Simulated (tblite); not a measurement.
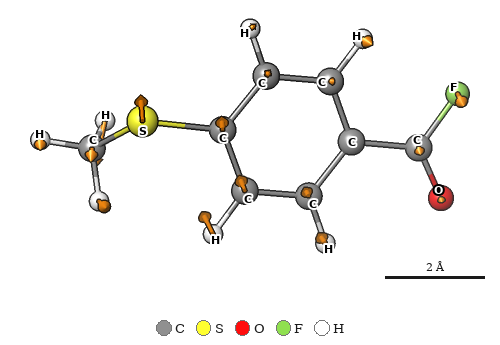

This is a relaxation of C₈H₇FOS. The starting structure is drawn; orange arrows show the displacements, at their true length. The two geometries are superimposed by the best rigid fit.

The picture is a ball-and-stick view, seen at a tilt.

All numbers below come from GFN2-xTB geometry optimisation, gas phase (tblite 0.8.0). 

What happened in the run?

After 117 geometry steps the energy has fallen by 0.241 eV. The atom that moves furthest after the best rigid fit is an H atom (1.02 Å). Largest moves by element: H 1.02 Å, S 0.81 Å, F 0.60 Å, C 0.59 Å, O 0.17 Å. Some distances before and after: C–F 1.345 → 1.373 Å, C–O 1.214 → 1.187 Å, C–C 1.418 → 1.394 Å, C–C 1.396 → 1.374 Å. Bond angles that change, for instance: C–C–F 117.5° → 112.3°, C–C–O 124.2° → 129.3°, S–C–C 119.7° → 116.2°. Groups turn about C–S by about 55°.
